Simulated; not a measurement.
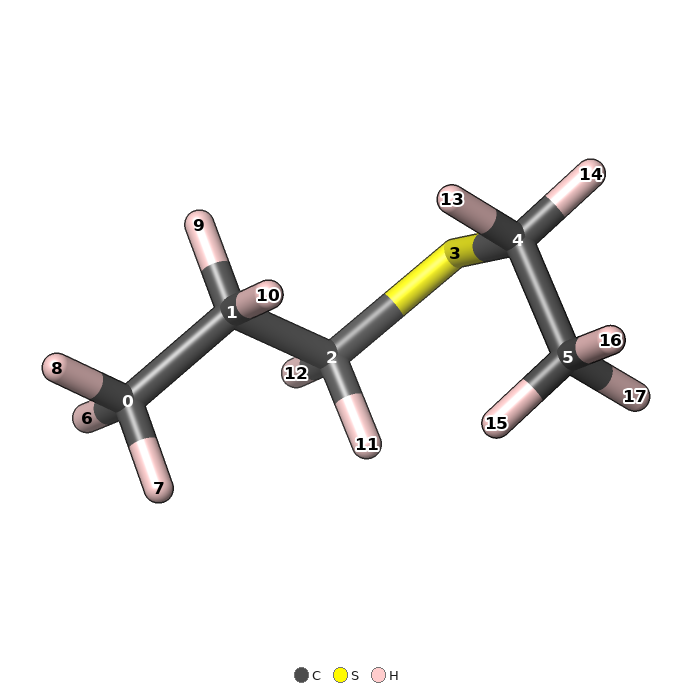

The picture shows the input geometry. Atoms are numbered from 0, in the order of the input.

Input:

```yaml
crystal:
  periodic: [false, false, false]
  atoms:
    - {symbol: C, position_ang: [-1.575340, 2.116191, 0.232855]}
    - {symbol: C, position_ang: [-0.687113, 1.004700, 0.768093]}
    - {symbol: C, position_ang: [0.649990, 0.951750, 0.051959]}
    - {symbol: S, position_ang: [1.814056, -0.274193, 0.682136]}
    - {symbol: C, position_ang: [0.959420, -1.827778, 0.335896]}
    - {symbol: C, position_ang: [0.706765, -2.101599, -1.132721]}
    - {symbol: H, position_ang: [-1.102997, 3.094312, 0.359078]}
    - {symbol: H, position_ang: [-1.778000, 1.983195, -0.833561]}
    - {symbol: H, position_ang: [-2.535847, 2.141487, 0.752133]}
    - {symbol: H, position_ang: [-0.510418, 1.139539, 1.839212]}
    - {symbol: H, position_ang: [-1.201070, 0.044451, 0.659079]}
    - {symbol: H, position_ang: [0.510116, 0.808878, -1.023662]}
    - {symbol: H, position_ang: [1.179631, 1.901762, 0.171297]}
    - {symbol: H, position_ang: [0.031390, -1.870717, 0.911339]}
    - {symbol: H, position_ang: [1.623922, -2.585633, 0.758770]}
    - {symbol: H, position_ang: [0.021536, -1.369639, -1.565747]}
    - {symbol: H, position_ang: [0.255679, -3.089146, -1.265375]}
    - {symbol: H, position_ang: [1.638270, -2.067570, -1.700781]}
basis:
  gaussian: {orbitals: "6-31G*"}
hamiltonian: {xc: {name: PBE}, dispersion: d4}
md: {timestep: 0.5 fs, n_steps: 30, ensemble: nvt_nose_hoover, temperature: 500, initial_velocities: maxwell_boltzmann, seed: 60}
```

It was started with:

```sh
dft run in.yaml --threads 2 --pin off --events-out ev --progress --plain --max-ram 32768MiB --backend cpu
```

Output (its end):

```
mean field -16203.05141435 eV, -595.4511566548 hartree, gradient 1.1e-5 eV, S^2 0.000000; 1 other end points of the search recorded, 0 dependent functions left out
the calculation of the forces begins
reference -16203.05144330 eV, -595.4511577185 hartree; 29, 29 occupied and 89, 89 virtual orbitals, 1581 factors
md step    30: t =    15.00 fs  T =   273.3 K  F+E_penalty+E_count = -16203.44167268 eV  E_kin = 0.565210 eV  conserved = -16202.88154943 eV  (50 SCF iters, 3 dispersion substeps)
Total energy: -16203.44170163 eV, -595.4654994475 hartree
Atom 0 at    -1.555510     2.159089     0.221801 Å, force    -1.691314    -0.163040    -0.199227 eV/Å
Atom 1 at    -0.719477     1.043285     0.853425 Å, force     0.746089     0.759829     1.350483 eV/Å
Atom 2 at     0.564232     0.938195     0.026466 Å, force     0.389543     0.061262    -0.381818 eV/Å
Atom 3 at     1.806555    -0.297036     0.645269 Å, force     0.324104     0.850596     0.361757 eV/Å
Atom 4 at     0.981726    -1.882850     0.391436 Å, force    -1.997013     0.006794    -1.095249 eV/Å
Atom 5 at     0.790028    -2.092335    -1.152942 Å, force     1.502799     0.295182     0.468851 eV/Å
Atom 6 at    -1.088957     3.123843     0.459843 Å, force     0.089696     0.208310    -0.177395 eV/Å
Atom 7 at    -1.629142     2.053843    -0.908415 Å, force     0.099999     0.085819     0.957629 eV/Å
Atom 8 at    -2.632350     2.228902     0.610340 Å, force     1.131951    -0.227320    -0.320189 eV/Å
Atom 9 at    -0.483389     1.288678     1.962234 Å, force    -0.021245     0.000870    -1.446320 eV/Å
Atom 10 at    -1.184573     0.067718     0.974741 Å, force    -0.622046    -0.427000    -0.543159 eV/Å
Atom 11 at     0.328912     0.829493    -1.075053 Å, force     0.058192    -0.411673     0.734492 eV/Å
Atom 12 at     1.099026     1.916704     0.019063 Å, force     0.053639    -0.323222     0.370392 eV/Å
Atom 13 at    -0.086972    -1.874909     0.844417 Å, force     1.536507    -0.164801    -0.148823 eV/Å
Atom 14 at     1.604316    -2.684721     0.834630 Å, force    -0.195255     0.263688     0.091787 eV/Å
Atom 15 at     0.327579    -1.148258    -1.565270 Å, force     0.093859    -1.089220     0.018182 eV/Å
Atom 16 at     0.185886    -3.005805    -1.306992 Å, force    -0.018901     0.238999    -0.408290 eV/Å
Atom 17 at     1.843729    -2.201600    -1.617356 Å, force    -1.480604     0.034927     0.366897 eV/Å
Dipole moment:    -0.336595    -0.017492    -0.113758 e Å
```

The run converged.

Cost: the run behind this (18 atoms in its input) needed 75 s of wall time on 2 threads of AMD EPYC 7R13. The host was shared, and the program was a development build.
